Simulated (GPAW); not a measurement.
**STM contrast on 1T-NiTe2 monolayer**

Wanted: filled- and empty-state images of 1T-NiTe2 monolayer, with its work function.

Program: GPAW 26.7.0. Level of theory: GPAW, PAW setups; layer in a repeated cell with vacuum, relaxation of atoms and in-plane cell, in the first sound run; inputs show where later runs differ. Results are calculated unless marked as measured.

### Step 1. Set-up

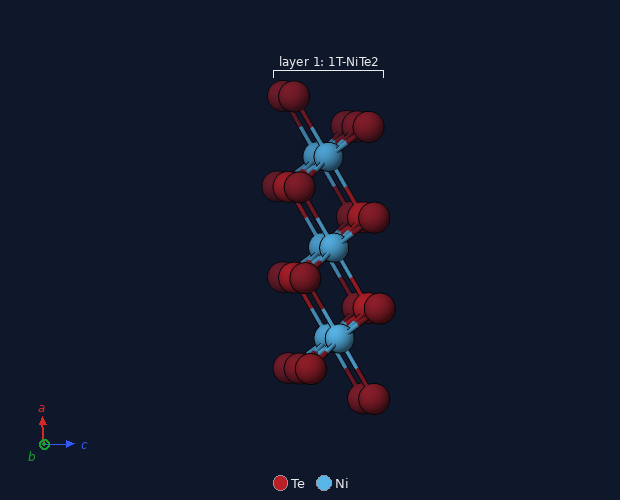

The starting structure, seen from the side, with the c axis across the page (tellurium red, nickel blue). 2×1×1 cells are drawn. Some periodic images of atoms are drawn too.

The cell holds 3 atoms: 2 Te and 1 Ni. Its edges and angles: a = 3.780 Å, b = 3.780 Å, c = 20.504 Å, α = 90.0°, β = 90.0°, γ = 120.0°. Vacuum lies along c.

### Step 2. Relaxing the atoms

Forces are removed first; all later runs use this geometry.

Contents of run.py:

```python
import json
import numpy as np
from ase import Atoms
from ase.filters import FrechetCellFilter
from ase.optimize import BFGS
from gpaw import GPAW, PW

slab = Atoms(
    ['Te', 'Ni', 'Te'],
    positions=[
        [1.89000, 1.09119, 9.00000],
        [0.00000, 0.00000, 10.25198],
        [-0.00000, 2.18238, 11.50396]],
    cell=[[3.78, 0.0, 0.0], [-1.89, 3.27358, 0.0], [0.0, 0.0, 20.504]],
    pbc=[True, True, True])

slab.calc = GPAW(mode=PW(600), xc='PBE', kpts={'size': (9, 9, 1), 'gamma': True},
                 occupations={'name': 'fermi-dirac', 'width': 0.05}, nbands='160%',
                 convergence={'density': 1e-05}, maxiter=200,
                 symmetry={'tolerance': 1e-3}, txt='slab.txt')
result = {}
# The in-plane cell is free; stress needs a cell that repeats along all three vectors
path = []
opt = BFGS(FrechetCellFilter(slab, mask=[1, 1, 0, 0, 0, 1]), maxstep=0.2)
opt.attach(lambda: path.append((slab.get_potential_energy(), slab.positions.tolist(), slab.get_forces().tolist())))
result['relaxed'] = bool(opt.run(fmax=0.02, steps=45))
result['path'] = path
result['cell'] = slab.cell.tolist()
print('in-plane lattice', slab.cell.cellpar().round(4)[[0, 1, 5]])
energy = slab.get_potential_energy()
fermi = slab.calc.get_fermi_level()
v = slab.calc.get_electrostatic_potential().mean((0, 1)) - fermi
n = slab.calc.get_pseudo_density().mean((0, 1))
L = slab.cell[2, 2]
z = np.arange(len(v)) * L / len(v)
low, high = slab.positions[:, 2].min(), slab.positions[:, 2].max()
below, above = np.interp([low - 6.8, high + 6.8], z, v)
slopes = [np.interp(x, z, np.gradient(v, z)) for x in (low - 6.8, high + 6.8)]
eps = np.array([[slab.calc.get_eigenvalues(k, s) for k in range(len(slab.calc.get_ibz_k_points()))]
                for s in range(slab.calc.get_number_of_spins())]) - fermi
top, bottom = eps[eps < 0].max(), eps[eps > 0].min()
dipole = slab.get_dipole_moment()[2]
print(f'energy {energy:.4f} eV, Fermi level {fermi:.4f} eV, dipole {dipole:.5f} e A')
print(f'potential 6.8 A off the faces, from the Fermi level: lower {below:.4f} eV, upper {above:.4f} eV')
print(f'slope of the potential there: lower {slopes[0]:.5f}, upper {slopes[1]:.5f} eV/A')
print(f'nearest levels on the mesh: {top:.4f} and {bottom:.4f} eV')
print('magnetic moment', round(slab.get_magnetic_moment(), 3))
result.update(energy=energy, fermi=fermi, dipole=dipole, below=below, above=above, slopes=slopes, edges=[top, bottom],
              z=z.tolist(), v=v.tolist(), n=n.tolist(), positions=slab.positions.tolist(),
              forces=slab.get_forces(apply_constraint=False).tolist(), moments=slab.get_magnetic_moments().tolist())
json.dump(result, open('result.json', 'w'))
```

Command:

```bash
> OMP_NUM_THREADS=1 OPENBLAS_NUM_THREADS=1 python run.py
```

The log of the run:

```text
Step          Energy          fmax
BFGS:    0      -14.098584        1.012054
BFGS:    1      -14.139088        0.769839
BFGS:    2      -14.192758        0.146880
BFGS:    3      -14.193898        0.089288
BFGS:    4      -14.194512        0.108501
BFGS:    5      -14.195993        0.122519
BFGS:    6      -14.197825        0.106552
BFGS:    7      -14.200477        0.065395
BFGS:    8      -14.185823        0.197049
BFGS:    9      -14.201590        0.037155
BFGS:   10      -14.202151        0.019208
in-plane lattice [  3.7636   3.7636 120.    ]
energy -14.1940 eV, Fermi level -1.1286 eV, dipole -0.00103 e A
potential 6.8 A off the faces, from the Fermi level: lower 4.4643 eV, upper 4.4655 eV
slope of the potential there: lower -0.00020, upper -0.00041 eV/A
nearest levels on the mesh: -0.0531 and 0.0694 eV
magnetic moment 0.0
```

Wall time 8.4 min (1 thread of Arm Neoverse V2, shared host); peak memory 0.44 GiB.

This run has no spin polarisation, although Ni can carry a moment.

Numbers from this step:

```
dipole along the normal                    : -0.001035 e·Å
levels nearest the Fermi level on the mesh : -0.05312, 0.06936 eV from the Fermi level
```

The electrostatic potential energy of an electron (without an applied field's), less the Fermi level, planar mean by z:

```tsv
z (Å)	electrostatic potential energy of an electron (without an applied field's), less the Fermi level, planar mean (eV)
0	4.46
1	4.46
2	4.46
3	4.46
4	4.46
5	4.46
6	4.44
7	4.10
8	-0.609
9	-17.5
10	-7.10
11	-7.48
12	-11.5
13	3.09
14	4.37
15	4.46
16	4.47
17	4.47
18	4.47
19	4.47
20	4.46
```

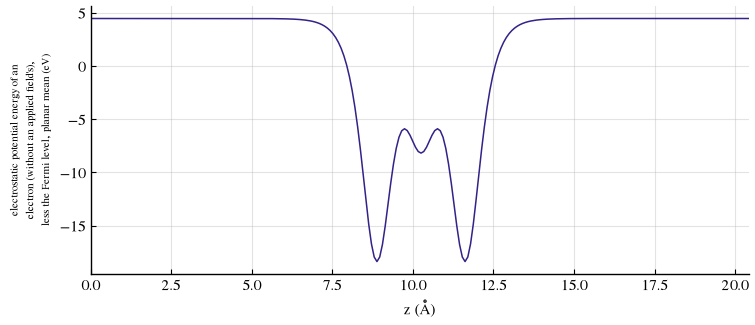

Electrostatic potential energy of an electron (without an applied field's), less the Fermi level, planar mean against z.

The pseudo valence density, planar mean oscillates, so the rows of the table below give means over windows of 2 Å about each position, cut where the curve ends. Its maxima inside the range that stand out by 2 % of the span (Å: e/Å³): 8.4: 0.265, 10.3: 1.79, 12.1: 0.265. Its minima: 8.9: 0.105, 11.6: 0.105.

Table of pseudo valence density, planar mean by z; means over each step:

```tsv
z (Å)	pseudo valence density, planar mean (e/Å³)
4	1.6e-5
6	0.00265
8	0.131
10	0.800
12	0.197
14	0.0103
16	5.6e-5
```

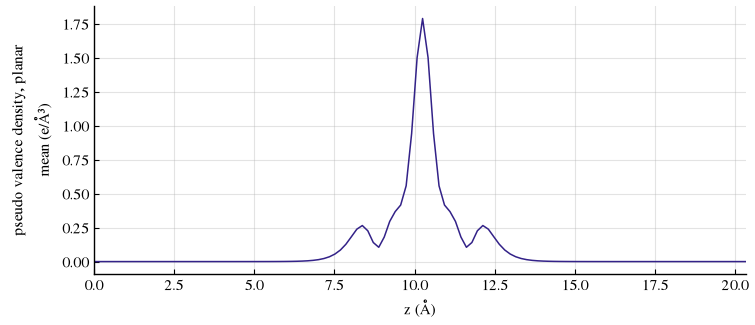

Pseudo valence density, planar mean against z.

The relaxation lowered the energy of the cell by 0.100 eV (energies extrapolated to zero smearing; the optimiser's log prints free energies). The largest force left on a free atom is 0.011 eV/Å.

### Step 3. The slab's potential

With the geometry fixed, the planar mean of the potential gives the vacuum level on each side.

This step: GPAW, PAW setups; slab in vacuum (GPAW 26.7.0).

The cell differs from the one that the last finished run ended in (c 20.504 → 20.752 Å).

Contents of run.py:

```python
import json
import numpy as np
from ase import Atoms
from ase.dft.stm import STM
from gpaw import GPAW, PW

slab = Atoms(
    ['Te', 'Ni', 'Te'],
    positions=[
        [1.88181, 1.08646, 9.00000],
        [0.00000, -0.00000, 10.37575],
        [-0.00000, 2.17292, 11.75151]],
    cell=[[3.76362, 0.0, 0.0], [-1.88181, 3.25939, 0.0], [0.0, 0.0, 20.7515]],
    pbc=[True, True, False])

slab.calc = GPAW(mode=PW(400), xc='PBE', kpts={'size': (9, 9, 1), 'gamma': True},
                 occupations={'name': 'fermi-dirac', 'width': 0.05}, nbands='160%',
                 convergence={'density': 1e-05}, maxiter=200,
                 poissonsolver={'dipolelayer': 'xy'},
                 symmetry={'tolerance': 1e-3}, txt='slab.txt')
result = {}
energy = slab.get_potential_energy()
fermi = slab.calc.get_fermi_level()
v = slab.calc.get_electrostatic_potential().mean((0, 1)) - fermi
n = slab.calc.get_pseudo_density().mean((0, 1))
L = slab.cell[2, 2]
z = np.arange(len(v)) * L / len(v)
low, high = slab.positions[:, 2].min(), slab.positions[:, 2].max()
below, above = np.interp([low - 6.8, high + 6.8], z, v)
slopes = [np.interp(x, z, np.gradient(v, z)) for x in (low - 6.8, high + 6.8)]
eps = np.array([[slab.calc.get_eigenvalues(k, s) for k in range(len(slab.calc.get_ibz_k_points()))]
                for s in range(slab.calc.get_number_of_spins())]) - fermi
top, bottom = eps[eps < 0].max(), eps[eps > 0].min()
dipole = slab.get_dipole_moment()[2]
print(f'energy {energy:.4f} eV, Fermi level {fermi:.4f} eV, dipole {dipole:.5f} e A')
print(f'potential 6.8 A off the faces, from the Fermi level: lower {below:.4f} eV, upper {above:.4f} eV')
print(f'slope of the potential there: lower {slopes[0]:.5f}, upper {slopes[1]:.5f} eV/A')
print(f'nearest levels on the mesh: {top:.4f} and {bottom:.4f} eV')
print('magnetic moment', round(slab.get_magnetic_moment(), 3))
result.update(energy=energy, fermi=fermi, dipole=dipole, below=below, above=above, slopes=slopes, edges=[top, bottom],
              z=z.tolist(), v=v.tolist(), n=n.tolist(), positions=slab.positions.tolist(),
              forces=slab.get_forces(apply_constraint=False).tolist(), moments=slab.get_magnetic_moments().tolist())

# Images need the states of the whole zone, up to time reversal
slab.calc = slab.calc.fixed_density(symmetry={'point_group': False}, txt='states.txt', nbands='250%',
                                    convergence={'bands': 'CBM+1.8'})
stm = STM(slab)
result['stm'] = []
for bias in [-2.0, -1.0, 1.5]:
    height = high + 3.0
    current = stm.get_averaged_current(bias, height)
    x, y, h = stm.scan(bias, current)
    i, f = divmod(height / L * stm.ldos.shape[2], 1)
    I = abs((1 - f) * stm.ldos[:, :, int(i)] + f * stm.ldos[:, :, int(i) + 1])
    print(f'bias {bias} V: mean current at 3.0 A {current:.4e}, corrugation {np.ptp(h):.4f} A')
    result['stm'].append(dict(bias=bias, current=current, h=(h - high).tolist(), I=I.tolist()))
json.dump(result, open('result.json', 'w'))
```

The log of the run:

```text
energy -14.1340 eV, Fermi level -1.1668 eV, dipole -0.00049 e A
potential 6.8 A off the faces, from the Fermi level: lower 4.4646 eV, upper 4.4634 eV
slope of the potential there: lower 0.00009, upper -0.00009 eV/A
nearest levels on the mesh: -0.0531 and 0.0694 eV
magnetic moment 0.0
bias -2.0 V: mean current at 3.0 A 2.4983e-04, corrugation 0.5165 A
bias -1.0 V: mean current at 3.0 A 1.6971e-04, corrugation 0.4046 A
bias 1.5 V: mean current at 3.0 A 2.9233e-04, corrugation 0.4853 A
```

It took 2 min on 1 thread; peak memory 0.38 GiB.

Numbers from this step:

```
dipole along the normal                    : -4.93e-4 e·Å
levels nearest the Fermi level on the mesh : -0.05306, 0.06943 eV from the Fermi level
upper work function                        : 4.463 eV
lower work function                        : 4.465 eV
corrugation -2                             : 0.5165 Å
corrugation -1                             : 0.4046 Å
corrugation 1.5                            : 0.4853 Å
```

Electrostatic potential energy of an electron (without an applied field's), less the Fermi level, planar mean against z:

```tsv
z (Å)	electrostatic potential energy of an electron (without an applied field's), less the Fermi level, planar mean (eV)
0	4.46
2	4.46
4	4.46
6	4.45
8	0.798
10	-6.35
12	-14.8
14	4.33
16	4.46
18	4.46
20	4.46
```

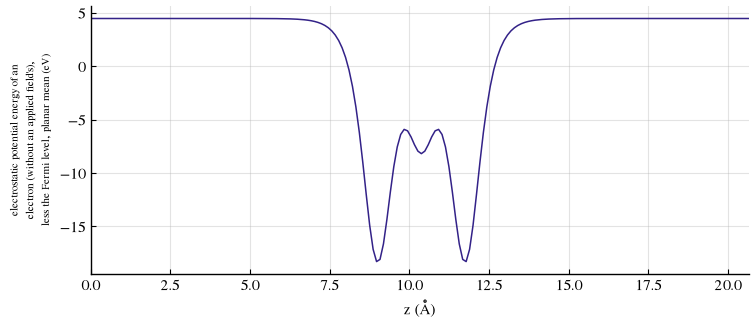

Electrostatic potential energy of an electron (without an applied field's), less the Fermi level, planar mean, plotted against z.

The pseudo valence density, planar mean oscillates, so the rows of the table below give means over windows of 2 Å about each position, cut where the curve ends. Its maxima inside the range that stand out by 2 % of the span (Å: e/Å³): 8.4: 0.261, 10.4: 1.79, 12.3: 0.261. Its minima: 9.1: 0.124, 11.7: 0.124.

The pseudo valence density, planar mean by z; means over each step:

```tsv
z (Å)	pseudo valence density, planar mean (e/Å³)
4	1.2e-5
6	0.00200
8	0.123
10	0.781
12	0.220
14	0.0145
16	7.8e-5
```

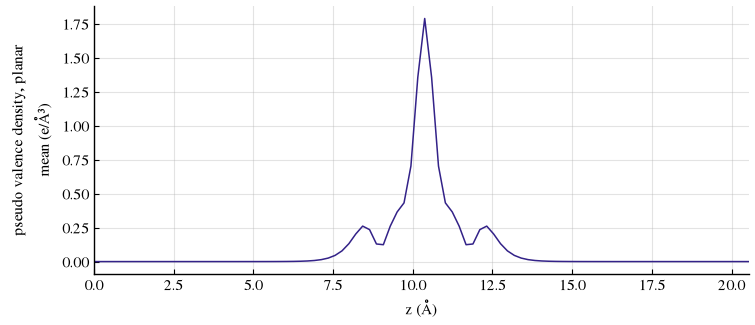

Pseudo valence density, planar mean against z.

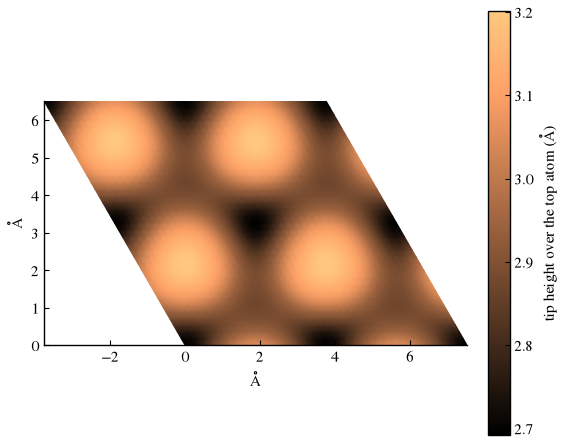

Tip height over the top atom over a1 and a2. Sample bias -2 V, constant current at the mean current 3.0 Å over the top atom. The cell is repeated, with its origin at the lower left corner.

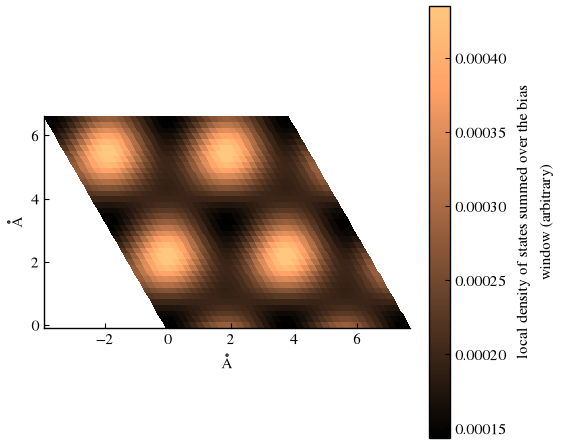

Local density of states summed over the bias window over a1 and a2. Sample bias -2 V, constant height 3.0 Å over the top atom. The cell is repeated, with its origin at the lower left corner.

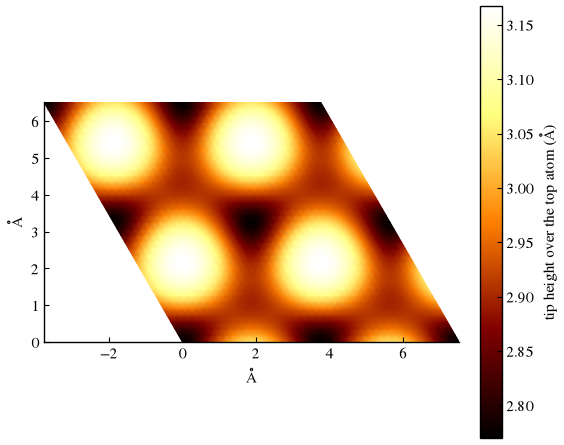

Tip height over the top atom over a1 and a2. Sample bias -1 V, constant current at the mean current 3.0 Å over the top atom. The cell is repeated, with its origin at the lower left corner.

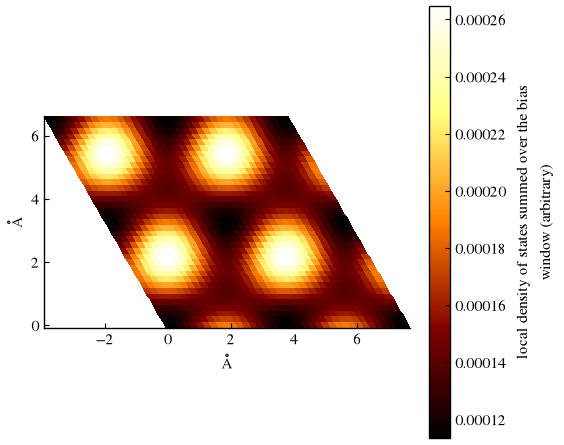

Local density of states summed over the bias window over a1 and a2. Sample bias -1 V, constant height 3.0 Å over the top atom. The cell is repeated, with its origin at the lower left corner.

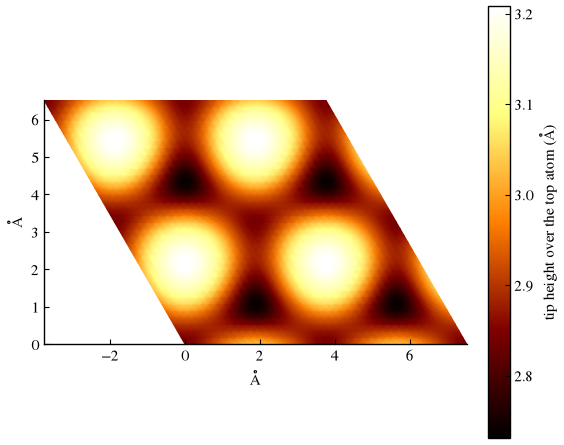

Tip height over the top atom over a1 and a2. Sample bias 1.5 V, constant current at the mean current 3.0 Å over the top atom. The cell is repeated, with its origin at the lower left corner.

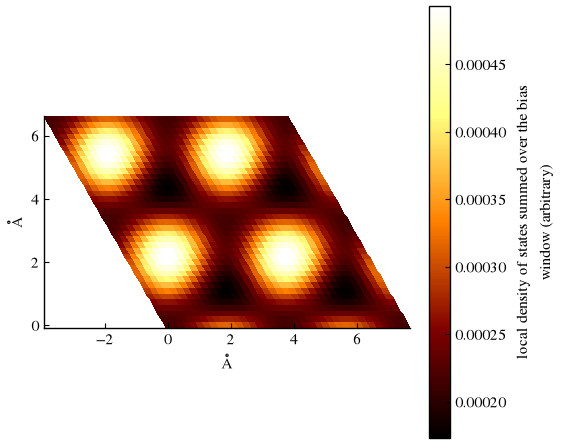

Local density of states summed over the bias window over a1 and a2. Sample bias 1.5 V, constant height 3.0 Å over the top atom. The cell is repeated, with its origin at the lower left corner.

The potential is flat to 8.5e-5 eV/Å where it is read, so the vacuum is wide enough.

### Step 4. A changed run

One more run, with changed settings.

run.py, as its differences from that of step 3:

```diff
@@ -3,3 +3,2 @@
 from ase import Atoms
-from ase.dft.stm import STM
 from gpaw import GPAW, PW
@@ -15,5 +14,5 @@
 
-slab.calc = GPAW(mode=PW(400), xc='PBE', kpts={'size': (9, 9, 1), 'gamma': True},
+slab.calc = GPAW(mode=PW(400), xc='PBE', kpts={'size': (1, 1, 1), 'gamma': True},
                  occupations={'name': 'fermi-dirac', 'width': 0.05}, nbands='160%',
-                 convergence={'density': 1e-05}, maxiter=200,
+                 convergence={'density': 1e-05}, maxiter=100,
                  poissonsolver={'dipolelayer': 'xy'},
@@ -42,16 +41,2 @@
               forces=slab.get_forces(apply_constraint=False).tolist(), moments=slab.get_magnetic_moments().tolist())
-
-# Images need the states of the whole zone, up to time reversal
-slab.calc = slab.calc.fixed_density(symmetry={'point_group': False}, txt='states.txt', nbands='250%',
-                                    convergence={'bands': 'CBM+1.8'})
-stm = STM(slab)
-result['stm'] = []
-for bias in [-2.0, -1.0, 1.5]:
-    height = high + 3.0
-    current = stm.get_averaged_current(bias, height)
-    x, y, h = stm.scan(bias, current)
-    i, f = divmod(height / L * stm.ldos.shape[2], 1)
-    I = abs((1 - f) * stm.ldos[:, :, int(i)] + f * stm.ldos[:, :, int(i) + 1])
-    print(f'bias {bias} V: mean current at 3.0 A {current:.4e}, corrugation {np.ptp(h):.4f} A')
-    result['stm'].append(dict(bias=bias, current=current, h=(h - high).tolist(), I=I.tolist()))
 json.dump(result, open('result.json', 'w'))
```

The log of the run:

```text
energy -2.8729 eV, Fermi level -1.5016 eV, dipole -0.00049 e A
potential 6.8 A off the faces, from the Fermi level: lower 5.3837 eV, upper 5.3825 eV
slope of the potential there: lower 0.00008, upper -0.00008 eV/A
nearest levels on the mesh: -0.5421 and 0.5421 eV
magnetic moment 0.0
```

Run time: 4.2 s. Hardware: 1 thread; peak memory 0.17 GiB.

The run finished. A setting was moved off its sound value on purpose, so it serves as a test and not as the result.

The fault put into the input: one k-point (kpts = [1, 1]).

The two runs compared:

```tsv
quantity	this run	sound run	difference
upper work function (eV)	5.3825	4.4634	0.919
lower work function (eV)	5.3837	4.4646	0.919
```

One result that differs is the upper work function, 5.38 eV against 4.46 eV.

### Step 5. What came out

```
work function, both faces : 4.46 eV
dipole along the normal   : -4.9e-4 e Å, near the numerical noise
corrugation at -2 V       : 0.516 Å
corrugation at -1 V       : 0.405 Å
corrugation at 1.5 V      : 0.485 Å
```

The corrugation at constant current is largest at -2 V, where the tip height varies by 0.52 Å over the cell. Negative sample bias images filled states, positive bias empty ones. The images are of Tersoff-Hamann type: an s-wave tip, no tip-sample forces, heights closer than in a microscope. The small printed dipole stands for a step of 7.3 meV from the lower to the upper face, and the probes find -1.3 meV; values this small are near the numerical noise of both. The runs had no spin polarisation, so a magnetic state, which thin layers of d-metal atoms can have, wasn't tested. The layer's cell and atoms come from the relaxation; spin-orbit coupling and temperature are left out.

[Logs are printed without paths, hosts, clocks, repeated set-up lines and the standing remarks that a program may print on its own settings, such as how far it seeks lower states.]

[Hosts, paths, dates, database ids (printed as entryN), source tags and the programs' standing remarks are cut or masked in the printed files.]
